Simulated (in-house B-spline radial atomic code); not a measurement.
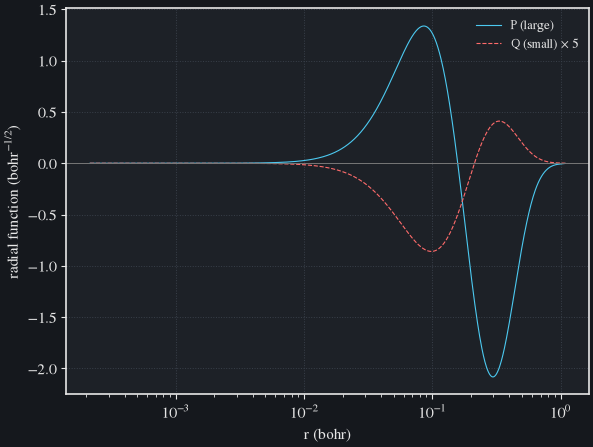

The neptunium ion Np⁵³⁺; electrons: [Ne] 3s1 3p6 3d10 4s2 4p6 4d5 (open shells shared over both j by 2j + 1). All numbers are computed, not measured: Dirac-Hartree-Fock, average of configuration, Fermi nucleus, basis-set limit (an in-house B-spline radial code).

The plot shows the large and small radial components of one occupied spinor.

Q: Which spinor (n, l, j) is it?

Answer: It is 4d5/2. The spinor has κ = −3: the large component has l = 2 and 1 radial node (r = 0.158 bohr), the small one has l = 3. The small component carries 0.39 % of the norm; ⟨r⟩ = 0.305 bohr and the eigenvalue is −3140 eV. The nodes of P give n − l − 1 and its extent picks the shell; Q has as many nodes as P for κ < 0 and one more for κ > 0.

Run time: the calculation behind this took 0.49 s of wall time on one thread (processor not recorded).
